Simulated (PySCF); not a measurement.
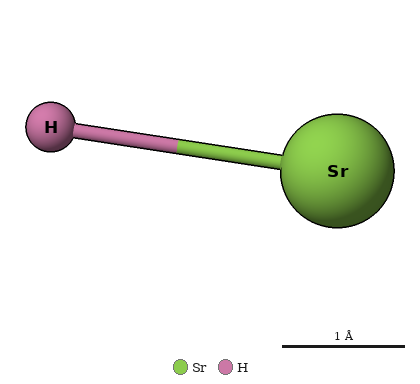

A diatomic species, drawn at its CCSD/3-21G (UHF) bond length. State: neutral, doublet. Singly occupied orbitals: σ↑. Program: PySCF 2.14.0; non-relativistic.

Give the equilibrium distance, the harmonic wavenumber and the dissociation energy to ground-configuration atoms with B2PLYP/3-21G (UKS); CCSD/3-21G (UHF); HSE06/3-21G (UKS); r2SCAN/3-21G (UKS); r2SCAN0/3-21G (UKS).

The species is SrH.

| level | r_e (Å) | ω_e (cm⁻¹) | D_e (eV) |
| --- | --- | --- | --- |
| B2PLYP/3-21G (UKS) | 2.353 | 1068 | 1.14 |
| CCSD/3-21G (UHF) | 2.403 | 987 | 0.82 |
| HSE06/3-21G (UKS) | 2.344 | 1066 | 1.23 |
| r2SCAN/3-21G (UKS) | 2.359 | 1051 | 1.49 |
| r2SCAN0/3-21G (UKS) | 2.345 | 1073 | 1.41 |
